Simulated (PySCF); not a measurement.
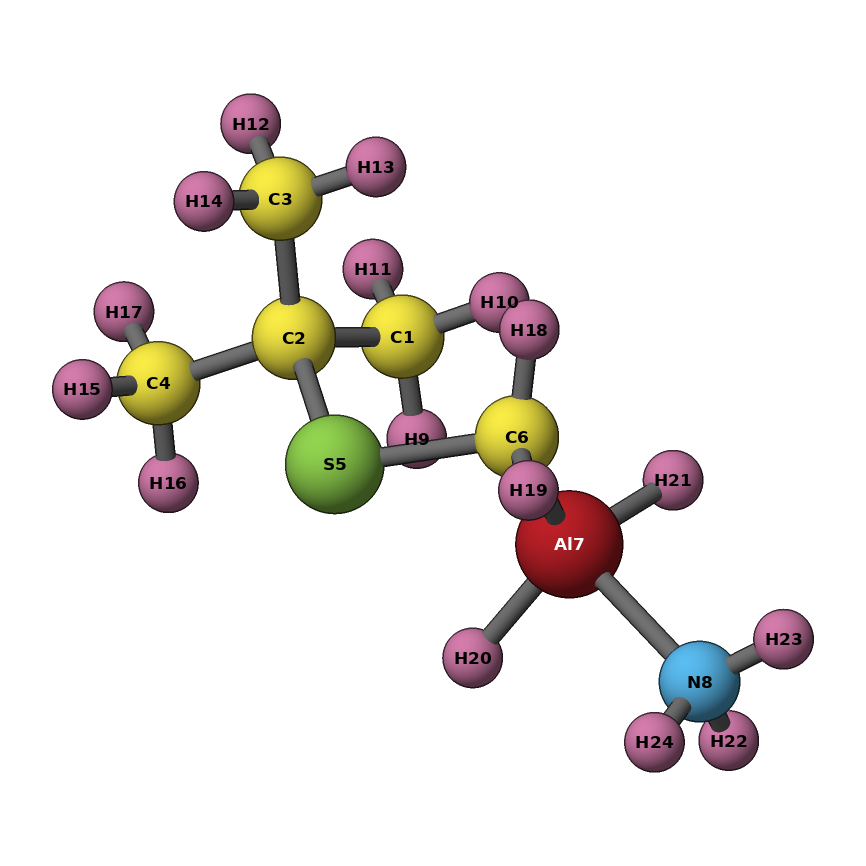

Computed geometry: GFN2-xTB optimisation. No frequency run is at hand to confirm it as a minimum. Properties computed with GIAO PBE0/pcSseg-1 NMR shielding, non-relativistic, gas phase (PySCF 2.14.0). Principal shieldings σ11 ≤ σ22 ≤ σ33, span Ω = σ33 − σ11, skew κ = 3(σiso − σ22)/Ω.

> Which C atom has the most anisotropic shielding?

C3, with a span of 61 ppm.

Give the shielding tensors of the C atoms.

```json
{"atom": "C1", "σ11": "134.4", "σ22": "146.1", "σ33": "182.9", "σiso": "154.5", "Ω": "48.5", "κ": "0.51"}
{"atom": "C2", "σ11": "126.1", "σ22": "132.2", "σ33": "161.1", "σiso": "139.8", "Ω": "35.0", "κ": "0.66"}
{"atom": "C3", "σ11": "126.3", "σ22": "149.3", "σ33": "186.9", "σiso": "154.2", "Ω": "60.6", "κ": "0.24"}
{"atom": "C4", "σ11": "135.1", "σ22": "142.3", "σ33": "186.7", "σiso": "154.7", "Ω": "51.7", "κ": "0.72"}
{"atom": "C6", "σ11": "154.7", "σ22": "184.6", "σ33": "200.2", "σiso": "179.8", "Ω": "45.5", "κ": "−0.31"}
```

Shieldings and span in ppm.

The geometry is semi-empirical. Around Al such bond lengths and angles can be off by a tenth of an ångström or more and by several degrees, and values that hang on the shape move with them.

Run time: the PBE0/pcSseg-1 NMR shielding run behind this (24 atoms in its input) took 56 s (wall time) on one thread of Arm Neoverse V2, with a peak memory of 1.1 GiB. The host was shared with other jobs.
